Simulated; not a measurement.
# Zr3Si: a trial structure relaxed, part 2 of 3

Aim: relax Zr3Si from this start, AlF3 type (R-3c, No. 167), and see where it ends.

DFT PBE, scalar-relativistic, plane waves, PAW. Earlier steps stand in the parts before.

### 3 Coarse relaxation

input.yaml

```yaml
crystal:
  lattice:
    - [3.0696427171, 1.7722590489, 5.1658520945]
    - [-3.0696427171, 1.7722590489, 5.1658520945]
    - [0.0, -3.544518098, 5.1658520945]
  atoms:
    - { symbol: Zr, position: [0.1775, 0.3225, 0.75] }
    - { symbol: Zr, position: [0.75, 0.1775, 0.3225] }
    - { symbol: Zr, position: [0.3225, 0.75, 0.1775] }
    - { symbol: Zr, position: [0.8225, 0.6775, 0.25] }
    - { symbol: Zr, position: [0.25, 0.8225, 0.6775] }
    - { symbol: Zr, position: [0.6775, 0.25, 0.8225] }
    - { symbol: Si, position: [0.5, 0.5, 0.5] }
    - { symbol: Si, position: [0.0, 0.0, 0.0] }
basis:
  ecutwfc: 420
kpoints:
  mp_grid: { grid: [3, 3, 3] }
hamiltonian:
  xc: pbe
scf:
  occupations: { method: gaussian, width: 0.1 }
  lower_state_search: "off"
output:
  forces: true
  stress: true
  eigenvalues: true
relax:
  adjacent_minimum: "off"
  f_tol: 0.04
  max_steps: 70
  cell: { stress_tol: 0.4 }
```

Started as:

```console
> dft run input.yaml --threads 1 --pin off --max-ram 2560MiB --backend cpu --events-out ev --progress --plain --runs-dir out
```

Log:

```text
Warning: RAYON_NUM_THREADS=1 ignored (pool sized by the plan → 1); use --threads N
Engine: dft, x86_64-unknown-linux-gnu
Pseudopotentials: kind: paw
Pseudopotential: Zr, paw, valence charge 12, recommended cutoff 420 eV (normal), Zr.paw
Pseudopotential: Si, paw, valence charge 4, recommended cutoff 420 eV (normal), Si.paw
Functional definition: PBE
  parameter kappa = 0.804
  parameter beta = 0.06672455060314922
  exchange = pbe_x(kappa = kappa, mu = beta*pi^2/3)
  correlation = pbe_c(beta = beta)
Crystal: 8 atoms, lattice volume = 168.620 Å³
Basis set: ecut = 420 eV, 3287 PW (Γ), exchange–correlation on 90×90×90 points (8 copies of the dense FFT grid, shifted against one another)
Bands: 48, of which v1, the nominal top of the filled ones, is band 40 counted from 1 (39 counted from 0)
Symmetry: 12 space group operations
Space group: R-3c (ITA 167), of the structure as read, at distance tolerance 5.5e-5 Å
k-points: 6 of 27
Non-local potential: Zr, projectors of the file, l = 0: 3, l = 1: 2, l = 2: 2, l = 3: 2
Non-local potential: Si, projectors of the file, l = 0: 2, l = 1: 2, l = 2: 2
PAW form: soft (Blöchl's): semilocal exchange-correlation on the pseudo side does not see the compensation charge
PAW one-centre angular grid: Zr, 590 points (default); XC on 64 Gauss nodes
PAW one-centre angular grid: Si, 110 points (default); XC on 64 Gauss nodes
Initial density: superposition of atomic densities (neutral atoms: chi_scale 0, normalization atom), corrected by the library's trained network
Initial wavefunctions: pseudopotential atomic-orbital guess
Functional: x = pbe(κ = 0.804, μ = 0.2195149727645171), c = pbe(β = 0.06672455060314922)
SCF iter   1: F=—  HF=-26362.434093 eV  |F-HF|=—  |Δ(HF+E_count)|=         —  Δρ=6.11e-3  dr2=5.72e-2  ethr=1.77e-3  ⟨swp⟩=5.8  Hψ=1091  notcnv=0
preconditioner: auto → Kerker (q_TF=auto, 2.409 Å⁻¹)  [metal: Δε(μ)=0.055 eV  Ē_g=3.703 eV  σ=0.100 eV  W_gap=0.29  n_scr=50 (ndim 8)  ℏωp=16.2 eV  f_vac=0.000  D(μ)=6.02/eV (n_scr^D=58)]
SCF iter   2: F=—  HF=-26362.435218 eV  |F-HF|=—  |Δ(HF+E_count)|=   1.13e-3  Δρ=3.82e-3  dr2=2.48e-2  ethr=7.15e-5  ⟨swp⟩=2.0  Hψ=388  notcnv=0
SCF iter   3: F=—  HF=-26362.433833 eV  |F-HF|=—  |Δ(HF+E_count)|=   1.39e-3  Δρ=6.03e-4  dr2=8.65e-4  ethr=3.10e-5  ⟨swp⟩=2.3  Hψ=381  notcnv=0
SCF iter   4: F=—  HF=-26362.433745 eV  |F-HF|=—  |Δ(HF+E_count)|=   8.79e-5  Δρ=1.89e-4  dr2=1.08e-4  ethr=1.08e-6  ⟨swp⟩=2.5  Hψ=442  notcnv=0
SCF iter   5: F=—  HF=-26362.433740 eV  |F-HF|=—  |Δ(HF+E_count)|=   4.70e-6  Δρ=7.21e-5  dr2=1.47e-5  ethr=1.35e-7  ⟨swp⟩=2.0  Hψ=309  notcnv=0
SCF iter   6: F=—  HF=-26362.433889 eV  |F-HF|=—  |Δ(HF+E_count)|=   1.49e-4  Δρ=2.11e-5  dr2=1.05e-6  ethr=1.84e-8  ⟨swp⟩=2.0  Hψ=325  notcnv=0
SCF iter   7: F=-26362.433889 eV  HF=-26362.433889 eV  |F-HF|=1.20e-9  |Δ(HF+E_count)|=   3.11e-7  Δρ=4.90e-6  dr2=5.01e-8  ethr=1.25e-10  ⟨swp⟩=7.7  Hψ=1261  notcnv=0
SCF 1 converged in 7 iterations: F = -26362.433889 eV  dr2 = 5.01e-8
relax step   1: F+E_penalty+E_count = -26362.43388894 eV  Δ(F+E_penalty+E_count) = +0.000e0 eV  max|allowed force component| = 3.460e0 eV/Å  Δτ_max = 0.0000 Å  P = +44.807 GPa  Ω = 168.620 Å³  (7 SCF iters, dr2 threshold 1.00e-7 eV, accepted)
Crystal: 8 atoms, lattice volume = 192.672 Å³
Basis set: ecut = 420 eV, 3787 PW (Γ), exchange–correlation on 90×90×90 points (8 copies of the dense FFT grid, shifted against one another)
Initial density: handed on by an earlier stage of this run
Initial wavefunctions: those handed on with the density
iter 1 solved again at ethr=2.19e-3 eV; its pass at ethr=3.10e-3 eV (dr2=1.75e0 eV) is discarded
SCF iter   1: F=—  HF=-26369.536118 eV  |F-HF|=—  |Δ(HF+E_count)|=         —  Δρ=1.68e-2  dr2=1.75e0  ethr=2.19e-3  ⟨swp⟩=1.0  Hψ=1568  notcnv=0
preconditioner: auto → Resta (q_TF=auto, 2.357 Å⁻¹)  ε∞=21.8  [insulator: Δε(μ)=0.131 eV  Ē_g=3.318 eV  σ=0.100 eV  W_gap=0.55  n_scr=52 (ndim 8)  ℏωp=15.1 eV  f_vac=0.000  D(μ)=9.08/eV (n_scr^D=64)  ε∞_Penn≈21.8]
SCF iter   2: F=—  HF=-26369.184123 eV  |F-HF|=—  |Δ(HF+E_count)|=   3.52e-1  Δρ=8.72e-3  dr2=4.85e-1  ethr=2.19e-3  ⟨swp⟩=1.8  Hψ=304  notcnv=0
preconditioner: auto → Kerker (q_TF=auto, 2.357 Å⁻¹)  [metal: Δε(μ)=0.074 eV  Ē_g=3.400 eV  σ=0.100 eV  W_gap=0.37  n_scr=52 (ndim 8)  ℏωp=15.1 eV  f_vac=0.000  D(μ)=8.12/eV (n_scr^D=64)]
SCF iter   3: F=—  HF=-26369.055846 eV  |F-HF|=—  |Δ(HF+E_count)|=   1.28e-1  Δρ=1.58e-3  dr2=1.05e-2  ethr=6.06e-4  ⟨swp⟩=2.2  Hψ=465  notcnv=0  defer=11
SCF iter   4: F=—  HF=-26369.053887 eV  |F-HF|=—  |Δ(HF+E_count)|=   1.96e-3  Δρ=4.37e-4  dr2=7.80e-4  ethr=1.31e-5  ⟨swp⟩=2.0  Hψ=349  notcnv=0  defer=11
SCF iter   5: F=—  HF=-26369.053942 eV  |F-HF|=—  |Δ(HF+E_count)|=   5.44e-5  Δρ=1.31e-4  dr2=6.36e-5  ethr=9.75e-7  ⟨swp⟩=2.0  Hψ=355  notcnv=0  defer=11
SCF iter   6: F=—  HF=-26369.053943 eV  |F-HF|=—  |Δ(HF+E_count)|=   1.57e-6  Δρ=3.86e-5  dr2=4.49e-6  ethr=7.95e-8  ⟨swp⟩=1.5  Hψ=283  notcnv=0  defer=11
SCF iter   7: F=-26369.053944 eV  HF=-26369.053944 eV  |F-HF|=3.91e-8  |Δ(HF+E_count)|=   9.00e-7  Δρ=7.52e-6  dr2=1.25e-7  ethr=1.00e-9  ⟨swp⟩=11.3  Hψ=1168  notcnv=0
SCF 2 converged in 7 iterations: F = -26369.053944 eV  dr2 = 1.25e-7
relax step   2: F+E_penalty+E_count = -26369.05394411 eV  Δ(F+E_penalty+E_count) = -6.620e0 eV  max|allowed force component| = 2.368e0 eV/Å  Δτ_max = 0.1172 Å  P = +17.239 GPa  Ω = 192.672 Å³  energy of the carried Pulay correction = -5.187e-3 eV  (7 SCF iters, dr2 threshold 8.00e-7 eV, accepted)
Crystal: 8 atoms, lattice volume = 201.725 Å³
Basis set: ecut = 420 eV, 3913 PW (Γ), exchange–correlation on 90×90×90 points (8 copies of the dense FFT grid, shifted against one another)
iter 1 solved again at ethr=1.24e-3 eV; its pass at ethr=3.10e-3 eV (dr2=9.91e-1 eV) is discarded
SCF iter   1: F=—  HF=-26372.447084 eV  |F-HF|=—  |Δ(HF+E_count)|=         —  Δρ=1.46e-2  dr2=9.90e-1  ethr=1.24e-3  ⟨swp⟩=1.0  Hψ=1664  notcnv=0
preconditioner: auto → Kerker (q_TF=auto, 2.339 Å⁻¹)  [metal: Δε(μ)=0.058 eV  Ē_g=3.227 eV  σ=0.100 eV  W_gap=0.31  n_scr=52 (ndim 8)  ℏωp=14.8 eV  f_vac=0.000  D(μ)=9.83/eV (n_scr^D=76)]
SCF iter   2: F=—  HF=-26372.275638 eV  |F-HF|=—  |Δ(HF+E_count)|=   1.71e-1  Δρ=8.07e-3  dr2=3.10e-1  ethr=1.24e-3  ⟨swp⟩=1.7  Hψ=294  notcnv=0
SCF iter   3: F=—  HF=-26372.204204 eV  |F-HF|=—  |Δ(HF+E_count)|=   7.14e-2  Δρ=1.32e-3  dr2=5.21e-3  ethr=3.87e-4  ⟨swp⟩=2.2  Hψ=468  notcnv=0  defer=13
SCF iter   4: F=—  HF=-26372.203860 eV  |F-HF|=—  |Δ(HF+E_count)|=   3.44e-4  Δρ=3.22e-4  dr2=3.30e-4  ethr=6.51e-6  ⟨swp⟩=2.0  Hψ=360  notcnv=0  defer=13
SCF iter   5: F=—  HF=-26372.203997 eV  |F-HF|=—  |Δ(HF+E_count)|=   1.37e-4  Δρ=7.99e-5  dr2=2.20e-5  ethr=4.12e-7  ⟨swp⟩=2.0  Hψ=366  notcnv=0  defer=13
SCF iter   6: F=—  HF=-26372.203996 eV  |F-HF|=—  |Δ(HF+E_count)|=   1.60e-6  Δρ=2.23e-5  dr2=1.48e-6  ethr=2.74e-8  ⟨swp⟩=2.0  Hψ=345  notcnv=0  defer=13
SCF iter   7: F=-26372.203996 eV  HF=-26372.203996 eV  |F-HF|=8.47e-9  |Δ(HF+E_count)|=   4.00e-8  Δρ=5.18e-6  dr2=8.07e-8  ethr=1.00e-9  ⟨swp⟩=10.7  Hψ=1095  notcnv=0
SCF 3 converged in 7 iterations: F = -26372.203996 eV  dr2 = 8.07e-8
relax step   3: F+E_penalty+E_count = -26372.20399578 eV  Δ(F+E_penalty+E_count) = -3.150e0 eV  max|allowed force component| = 1.683e0 eV/Å  Δτ_max = 0.1949 Å  P = +4.753 GPa  Ω = 201.725 Å³  energy of the carried Pulay correction = -6.966e-3 eV  (7 SCF iters, dr2 threshold 8.00e-7 eV, accepted)
[... 11 lines left out ...]
relax step   4: F+E_penalty+E_count = -26374.04888469 eV  Δ(F+E_penalty+E_count) = -1.845e0 eV  max|allowed force component| = 1.029e0 eV/Å  Δτ_max = 0.1972 Å  P = -1.340 GPa  Ω = 201.030 Å³  energy of the carried Pulay correction = -6.832e-3 eV  (6 SCF iters, dr2 threshold 8.00e-7 eV, accepted)
[... 11 lines left out ...]
relax step   5: F+E_penalty+E_count = -26375.02847953 eV  Δ(F+E_penalty+E_count) = -9.796e-1 eV  max|allowed force component| = 1.224e-1 eV/Å  Δτ_max = 0.1950 Å  P = -1.876 GPa  Ω = 192.207 Å³  energy of the carried Pulay correction = -5.093e-3 eV  (6 SCF iters, dr2 threshold 8.00e-7 eV, accepted)
[... 10 lines left out ...]
relax step   6: F+E_penalty+E_count = -26375.07638238 eV  Δ(F+E_penalty+E_count) = -4.790e-2 eV  max|allowed force component| = 1.763e-2 eV/Å  Δτ_max = 0.0201 Å  P = -0.410 GPa  Ω = 188.581 Å³  energy of the carried Pulay correction = -4.354e-3 eV  (5 SCF iters, dr2 threshold 8.00e-7 eV, accepted)
[... 9 lines left out ...]
relax step   7: F+E_penalty+E_count = -26375.08403220 eV  Δ(F+E_penalty+E_count) = -7.650e-3 eV  max|allowed force component| = 1.377e-3 eV/Å  Δτ_max = 0.0024 Å  P = +0.146 GPa  Ω = 187.413 Å³  energy of the carried Pulay correction = -4.112e-3 eV  (4 SCF iters, dr2 threshold 8.00e-7 eV, accepted)
[... 9 lines left out ...]
relax step   8: F+E_penalty+E_count = -26375.08972510 eV  Δ(F+E_penalty+E_count) = -5.693e-3 eV  max|allowed force component| = 2.116e-3 eV/Å  Δτ_max = 0.0000 Å  P = +0.160 GPa  Ω = 187.413 Å³  stress off target by 4.37e-1 GPa  SCF on the basis re-selected at this cell (its energy is not comparable with the rows above)  (4 SCF iters)
[... 9 lines left out ...]
relax step   9: F+E_penalty+E_count = -26375.09133896 eV  Δ(F+E_penalty+E_count) = -1.614e-3 eV  max|allowed force component| = 6.347e-3 eV/Å  Δτ_max = 0.0037 Å  P = -0.028 GPa  Ω = 187.864 Å³  energy of the carried Pulay correction = -5.497e-5 eV  (4 SCF iters, dr2 threshold 4.77e-7 eV, accepted)
iter 1 solved again at ethr=4.73e-8 eV; its pass at ethr=3.10e-3 eV (dr2=3.78e-5 eV) is discarded
SCF iter   1: F=—  HF=-26375.091353 eV  |F-HF|=—  |Δ(HF+E_count)|=         —  Δρ=1.27e-5  dr2=1.71e-7  ethr=4.73e-8  ⟨swp⟩=4.0  Hψ=2042  notcnv=0
preconditioner: auto → Kerker (q_TF=auto, 2.366 Å⁻¹)  [metal: Δε(μ)=0.035 eV  Ē_g=3.331 eV  σ=0.100 eV  W_gap=0.19  n_scr=46 (ndim 8)  ℏωp=15.3 eV  f_vac=0.000  D(μ)=9.42/eV (n_scr^D=88)]
SCF iter   2: F=—  HF=-26375.091385 eV  |F-HF|=—  |Δ(HF+E_count)|=   3.16e-5  Δρ=7.58e-6  dr2=7.96e-8  ethr=2.14e-10  ⟨swp⟩=1.8  Hψ=349  notcnv=0
SCF iter   3: F=-26375.091385 eV  HF=-26375.091385 eV  |F-HF|=3.94e-9  |Δ(HF+E_count)|=   9.45e-8  Δρ=1.24e-6  dr2=1.85e-9  ethr=6.40e-12  ⟨swp⟩=4.8  Hψ=1186  notcnv=0
SCF 10 converged in 3 iterations: F = -26375.091385 eV  dr2 = 1.85e-9
relax step  10: F+E_penalty+E_count = -26375.09138491 eV  Δ(F+E_penalty+E_count) = -4.595e-5 eV  max|allowed force component| = 6.315e-3 eV/Å  Δτ_max = 0.0000 Å  P = -0.028 GPa  Ω = 187.864 Å³  stress off target by 3.26e-2 GPa  SCF on the basis re-selected at this cell (its energy is not comparable with the rows above)  (3 SCF iters)
basis re-selected at this cell: Δ(F+E_penalty+E_count) = -4.595e-5 eV, ΔP = +0.000 GPa vs the last step (what re-selecting the basis moved, of the pressure what is left beyond the Pulay correction that the steps carried, after the strain that the cell walked since its last selection, with what the two solves' SCF thresholds leave and, on support functions, any second-order correction that the steps lacked; it is no measure of the basis error at this ecutwfc). This SCF's stress stands 3.26e-2 GPa from its target on what of the cell is left free (relax.cell.stress_tol is 4.00e-1 GPa) and its largest allowed force component is 6.32e-3 eV/Å (relax.f_tol is 4.00e-2 eV/Å): within both
SCF converged after 3 iterations
Free energy (F): -26375.091385 eV
Harris-Foulkes:  -26375.091385 eV  (|F-HF|=3.94e-9)
Internal energy: -26375.044306 eV  (E = F + TS)
E sigma→0 (E₀):  -26375.067846 eV
Entropy (-TS):   -0.047078 eV (-5.885 meV/atom)
Fermi energy:    11.218384 eV
--- Per-component energies (eV) ---
  E_band       = -724.236307
  E_kinetic    = 2070.713987
  E_local      = -4345.645273  (includes V_loc(G=0)·N_el)
  E_nonlocal   = 533.589558
  E_hartree    = 1369.649028
  E_xc         = -1078.129034
  E_vxc        = -1235.765173  (∫ρ·V_xc dr)
  E_paw        = -18749.227084  (= ΣΔE_a)
  E_vpaw       = -486.427425  (= ΣTr[D̂ρ^β])
  E_aug_tail   = 0.000162  (compensation charges beyond the density's cutoff)
  E_ewald      = -6175.995650
  E_smearing   = -0.047078  (= −TS)
  E_closure    = 0.000000  (closes the sum)
  Σ components = -26375.091385   (vs F -26375.091385, Δ=0.00e0)
--- Forces (eV/Å), atoms counted from 1 ---
  atom   1  Zr    -0.00631506    -0.00000000    -0.00000000
  atom   2  Zr     0.00315753    -0.00546900    -0.00000000
  atom   3  Zr     0.00315753     0.00546900     0.00000000
  atom   4  Zr     0.00631506     0.00000000     0.00000000
  atom   5  Zr    -0.00315753     0.00546900     0.00000000
  atom   6  Zr    -0.00315753    -0.00546900    -0.00000000
  atom   7  Si     0.00000000    -0.00000000    -0.00000000
  atom   8  Si     0.00000000    -0.00000000     0.00000000
  max |Σ_I F_I| component: 1.30e-17 eV/Å
--- Stress (GPa, compression-positive) ---
       -0.032577       0.000000       0.000000
        0.000000      -0.032577      -0.000000
        0.000000      -0.000000      -0.018371
  P = ⅓ Tr σ = -0.0278 GPa (-0.278 kbar)
--- Band table (eV; the first three rows and the last of 6) ---
  k-point 0: bands = ["-37.5589", "-37.5178", "-37.5028", "-37.5028", "-37.4976", "-37.4976", "-15.7811", "-15.7433", "-15.7070", "-15.7070", "-15.7000", "-15.6667", "-15.6667", "-15.5901", "-15.5140", "-15.4749", "-15.4749", "-15.4644", "-15.4644", "-15.4126", "-15.4126", "-15.3870", "-15.3691", "-15.3691", "2.9396", "4.5117", "7.6431", "8.2412", "8.2412", "8.7187", "9.5310", "9.5433", "9.5433", "10.2409", "10.2409", "10.5202", "10.6405", "11.1057", "11.1057", "11.1833", "11.8021", "11.8024", "11.8024", "12.3196", "12.3196", "12.5734", "12.5827", "13.0241"]
  k-point 1: bands = ["-37.5455", "-37.5219", "-37.5059", "-37.5038", "-37.5007", "-37.4997", "-15.7784", "-15.7659", "-15.7297", "-15.7087", "-15.6784", "-15.6091", "-15.5669", "-15.5514", "-15.4983", "-15.4899", "-15.4865", "-15.4805", "-15.4698", "-15.4452", "-15.4430", "-15.4228", "-15.3976", "-15.3875", "3.3830", "4.1420", "7.7520", "8.1956", "8.3945", "8.7321", "8.8144", "9.3552", "9.8256", "10.1617", "10.2758", "10.3674", "10.5662", "10.6574", "11.1383", "11.1396", "11.5883", "11.7009", "11.8364", "12.0607", "12.4141", "12.6269", "12.7499", "13.0455"]
  k-point 2: bands = ["-37.5430", "-37.5196", "-37.5084", "-37.5077", "-37.5030", "-37.4961", "-15.7710", "-15.7316", "-15.7166", "-15.6928", "-15.6878", "-15.6221", "-15.5642", "-15.5583", "-15.5096", "-15.4980", "-15.4871", "-15.4754", "-15.4732", "-15.4679", "-15.4365", "-15.4291", "-15.3996", "-15.3914", "3.4427", "4.1733", "7.4703", "8.0866", "8.1200", "9.0900", "9.2281", "9.5934", "9.6565", "9.9017", "10.3850", "10.4254", "10.6038", "10.7766", "10.8945", "11.0301", "11.4363", "11.5679", "11.9392", "11.9960", "12.4351", "12.4696", "12.6872", "12.9033"]
  k-point 5: bands = ["-37.5328", "-37.5299", "-37.5120", "-37.5069", "-37.4989", "-37.4971", "-15.7752", "-15.7369", "-15.6759", "-15.6754", "-15.6330", "-15.6239", "-15.5857", "-15.5596", "-15.5587", "-15.5335", "-15.4922", "-15.4675", "-15.4597", "-15.4439", "-15.4383", "-15.4344", "-15.4118", "-15.4095", "3.7896", "3.8375", "7.6084", "7.9704", "8.1565", "8.7835", "9.1695", "9.3778", "10.0872", "10.2306", "10.3156", "10.4645", "10.4985", "10.6773", "10.8196", "10.9261", "11.3984", "11.4627", "11.7904", "11.7990", "12.4978", "12.5842", "13.2832", "13.3835"]
--- Relaxed structure (8 steps of the walk, 8 accepted, 2 SCFs on fresh bases) ---
  F+E_penalty+E_count = -26375.09138491 eV   max|allowed force component| = 6.315e-3 eV/Å   (the final SCF, on the basis selected at the relaxed cell)
  cell:  # Å, volume = 187.8636 Å³
    - [3.0630356789380815, 1.7684444737350318, 5.780266154253977]
    - [-3.0630356789380815, 1.7684444737350318, 5.780266154253977]
    - [-1.0437439900791873e-33, -3.5368889475819567, 5.780266154219742]
  atoms:
    - { symbol: Zr, position: [0.05972442699843977, 0.4402755730015603, 0.75] }
    - { symbol: Zr, position: [0.75, 0.05972442699843966, 0.4402755730015602] }
    - { symbol: Zr, position: [0.4402755730015603, 0.75, 0.05972442699843977] }
    - { symbol: Zr, position: [0.9402755730015603, 0.5597244269984398, 0.25000000000000006] }
    - { symbol: Zr, position: [0.24999999999999983, 0.9402755730015602, 0.5597244269984397] }
    - { symbol: Zr, position: [0.5597244269984397, 0.25, 0.9402755730015604] }
    - { symbol: Si, position: [0.5, 0.5, 0.5] }
    - { symbol: Si, position: [-1.1722473831152868e-19, 2.7172166727007925e-18, -2.5999919344016063e-18] }
```

Run time: 32 s. Hardware: 1 thread of Intel Xeon Platinum 8375C at 2.90GHz (Ice Lake), shared host; peak memory 0.51 GiB.

Relaxation path:

| step | energy from step 1 (eV/cell) | largest force component (eV/Å) | pressure (GPa) | volume (Å³) |
| --- | --- | --- | --- | --- |
| 1 | 0.0000 | 3.4597 | 44.81 | 168.62 |
| 2 | -6.6201 | 2.3680 | 17.24 | 192.67 |
| 3 | -9.7701 | 1.6826 | 4.75 | 201.72 |
| 4 | -11.6150 | 1.0293 | -1.34 | 201.03 |
| 5 | -12.5946 | 0.1224 | -1.88 | 192.21 |
| 6 | -12.6425 | 0.0176 | -0.41 | 188.58 |
| 7 | -12.6501 | 0.0014 | 0.15 | 187.41 |
| 8 | -12.6558 | 0.0021 | 0.16 | 187.41 |
| 9 | -12.6574 | 0.0063 | -0.03 | 187.86 |
| 10 | -12.6575 | 0.0063 | -0.03 | 187.86 |

Step 1 is the start. Steps 8, 10 each repeat the geometry before them on a plane-wave basis chosen anew, so the energy can jump there without any move.

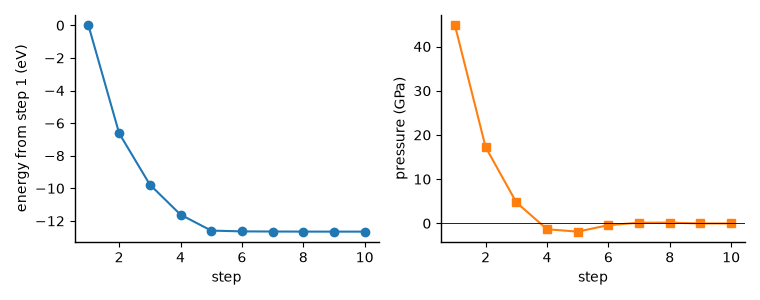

Energy and pressure along the relaxation.

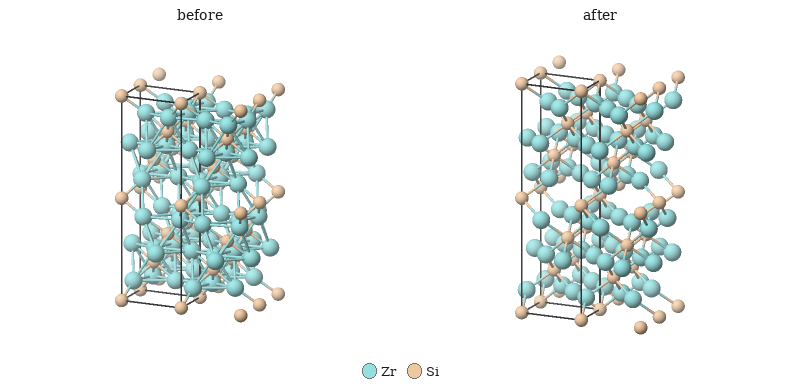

The structure before (left) and after (right) the relaxation, drawn at the same scale.

Lengths and angles in the start's conventional setting:

|  | before | after | change |
| --- | --- | --- | --- |
| a (Å) | 6.139 | 6.126 | -0.2 % |
| b (Å) | 6.139 | 6.126 | -0.2 % |
| c (Å) | 15.498 | 17.341 | +11.9 % |
| volume (Å³/atom) | 21.08 | 23.48 | +11.4 % |
| shortest distance (Å) | 2.238 | 2.564 | +14.6 % |
| space group (0.01 Å) | R-3c | R-3c | same |

The run keeps the 12 symmetry operations of the start, so it could not have lowered the symmetry.

(Continued in part 3 of 3.)
